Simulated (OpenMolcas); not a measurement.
# quartet SiH3: levels of theory compared

Aim: a comparison of 4 runs (ROHF/3-21G, U-r2SCAN/3-21G, UB3LYP/3-21G, UM06-2X/3-21G) of quartet SiH3. 

The calculation is run with OpenMolcas 26.06.

## (1) The structure to begin with

The species is SiH3 (4 atoms), meant as a quartet with charge 0. SMILES of the parent species: `[SiH3]`. The shape is that of a GFN2-xTB optimisation. That shape belongs to the parent species and isn't relaxed for this state.

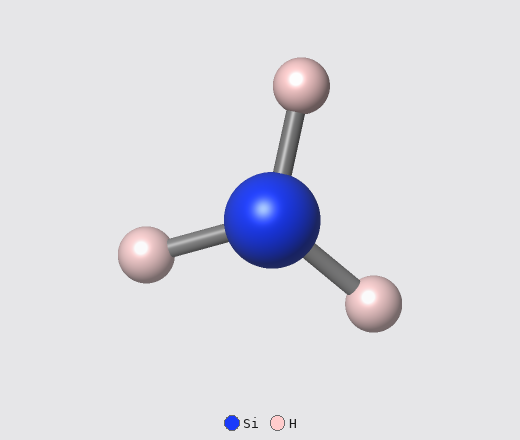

Viewed from a chosen angle; silicon blue, hydrogen pink.

## (2) A single-point energy at ROHF/3-21G (run 1)

step1.inp

```
* H3Si Hartree-Fock
&GATEWAY
BASLIB
$CurrDir
COORD
4
angstrom
Si       0.206560      -0.018900      -0.115090
H        0.587110       0.661780       1.105640
H       -0.194960      -1.401590       0.043390
H       -0.598710       0.758710      -1.033940
BASIS
3-21G
GROUP
NoSym
&SEWARD
&SCF
UHF
SPIN
4
PRORBITALS
1 1
&RASSCF
FILEORB
$Project.UnaOrb
SPIN
4
NACTEL
3 0 0
INACTIVE
7
RAS2
3
OUTORBITALS
Canonical
ORBLISTING
Nothing
```

The basis set 3-21G is read from a file made from the Basis Set Exchange's data (not shown).

Run with:

```
$ export MOLCAS_MEM=1860
$ pymolcas step1.inp > step1.log
```

What it wrote:

```text
--- Start Module: gateway ---
[...]
--- Stop Module: gateway /rc=_RC_ALL_IS_WELL_ ---
[...]
      Basis functions           19
[...]
--- Start Module: scf ---
[...]
       Convergence after  29 Iterations
[...]
::    Total SCF energy                               -288.7401684442
[...]
      Total spin, S                                     1.5012857127
[...]
--- Stop Module: scf /rc=_RC_ALL_IS_WELL_ ---
--- Start Module: rasscf ---
[...]
      Number of active orbitals                  3
[...]
      Spin quantum number                      1.5
[...]
      Active orbitals                            3
[...]
      Number of CSFs                             1
[...]
      Number of root(s) required                 1
[...]
      Convergence after 13 iterations
[...]
      printout of CI-coefficients larger than  0.05 for root  1
      energy=    -288.738734
      conf/sym  111     Coeff  Weight
             1  uuu   1.00000 1.00000
      Natural orbitals and occupation numbers for root  1
      sym 1:   1.000000   1.000000   1.000000
      ************************************************************************************************************************
      *                                                    Final results                                                     *
[...]
::    RASSCF root number  1 Total energy:   -288.73873398
[...]
      Total electronic charge=   17.000000
      Total            charge=   -0.000000
[...]
      Dipole Moment (debye):
      Origin of the operator (angstrom)=    0.1797   -0.0164   -0.1001
                   X= -8.7835E-02               Y= -1.2577E+00               Z= -2.4992E-02           Total=  1.2610E+00
      Quadrupole Moment (debye*angstrom):
[...]
--- Stop Module: rasscf /rc=_RC_ALL_IS_WELL_ ---
[...]
```

Wall time 2.8 s (1 thread of Arm Neoverse V1, shared host); peak memory 0.37 GiB.

## (3) The energy at U-r2SCAN/3-21G (run 2)

calc.input

```
&gateway
baslib=$CurrDir
coord
4
angstrom
Si       0.206560      -0.018900      -0.115090
H        0.587110       0.661780       1.105640
H       -0.194960      -1.401590       0.043390
H       -0.598710       0.758710      -1.033940
basis=3-21G
group=NoSym
&seward
gridinput
Grid=UltraFine
End of Grid
&scf
uhf
spin=4
ksdft=2
1.0 MGGA_X_R2SCAN
1.0 MGGA_C_R2SCAN
thresholds=1e-10 1e-07 1e-07 1e-05
prorbitals=1 1
```

The basis set 3-21G is read from a file made from the Basis Set Exchange's data (not shown).

Run with:

```
$ export MOLCAS_MEM=1860
$ pymolcas calc.input > calc.log
```

What it wrote:

```text
--- Start Module: gateway ---
[...]
--- Stop Module: gateway /rc=_RC_ALL_IS_WELL_ ---
--- Start Module: seward ---
[...]
      Basis functions           19
--- Stop Module: seward /rc=_RC_ALL_IS_WELL_ ---
--- Start Module: scf ---
[...]
       Convergence after  36 Iterations
[...]
::    Total KS-DFT energy                            -289.2828941297
[...]
      Total spin, S                                     1.5008796138
[...]
      Total electronic charge=   17.000000
      Total            charge=   -0.000000
[...]
      Dipole Moment (debye):
      Origin of the operator (angstrom)=    0.1797   -0.0164   -0.1001
                   X=  1.2665E-02               Y=  2.8666E-01               Z=  5.4455E-01           Total=  6.1552E-01
      Quadrupole Moment (debye*angstrom):
[...]
--- Stop Module: scf /rc=_RC_ALL_IS_WELL_ ---
[...]
```

It took 18 s on 1 thread of Arm Neoverse V1, shared host; peak memory 0.37 GiB.

Run 3 isn't shown in full; the table further down has it.

## (4) A single-point energy at UM06-2X/3-21G (run 4)

Edit calc.input of step 3 so:

```diff
@@ -1 +1,3 @@
+* H3Si Kohn-Sham DFT
+>>> EXPORT MOLCAS_PRINT=2
 &gateway
@@ -18,5 +20,3 @@
 spin=4
-ksdft=2
-1.0 MGGA_X_R2SCAN
-1.0 MGGA_C_R2SCAN
+ksdft=M062X
 thresholds=1e-10 1e-07 1e-07 1e-05
```

The basis set 3-21G is read from a file made from the Basis Set Exchange's data (not shown).

Run with:

```
$ export MOLCAS_MEM=1860
$ pymolcas calc.input > calc.log
```

What it wrote:

```text
--- Start Module: gateway ---
[...]
--- Stop Module: gateway /rc=_RC_ALL_IS_WELL_ ---
--- Start Module: seward ---
[...]
      Basis functions           19
--- Stop Module: seward /rc=_RC_ALL_IS_WELL_ ---
--- Start Module: scf ---
[...]
       Convergence after  29 Iterations
[...]
::    Total KS-DFT energy                            -289.2797973106
[...]
      Total spin, S                                     1.5007524576
[...]
      Total electronic charge=   17.000000
      Total            charge=   -0.000000
[...]
      Dipole Moment (debye):
      Origin of the operator (angstrom)=    0.1797   -0.0164   -0.1001
                   X=  1.8715E-01               Y=  3.3114E-01               Z=  5.7235E-01           Total=  6.8721E-01
      Quadrupole Moment (debye*angstrom):
[...]
--- Stop Module: scf /rc=_RC_ALL_IS_WELL_ ---
[...]
```

It took 14 s on 1 thread of Arm Neoverse V1, shared host; peak memory 0.37 GiB.

## (5) All runs side by side

```csv
run,level,integration grid,SCF convergence threshold,energy (Eh),dipole moment (D),wall time
1,ROHF/3-21G,–,–,-288.738734,1.26,2.8 s
2,U-r2SCAN/3-21G,UltraFine,1e-10,-289.282894,0.62,18 s
3,UB3LYP/3-21G,UltraFine,1e-10,-289.348619,0.48,18 s
4,UM06-2X/3-21G,UltraFine,1e-10,-289.279797,0.69,14 s
```

## (6) Outcome

| quantity | value |
| --- | --- |
| run 4: total energy | -289.27980 Eh |
| run 4: dipole moment | 0.69 D |
| run 4: HOMO energy (highest over α and β) | -2.03 eV |
| run 4: ⟨S²⟩ | 3.753 |

The dipole moment runs from 0.48 D (UB3LYP/3-21G) to 1.26 D (ROHF/3-21G). Totals of different functionals can't be ranked against each other. All runs together took 53 s, the longest 18 s.
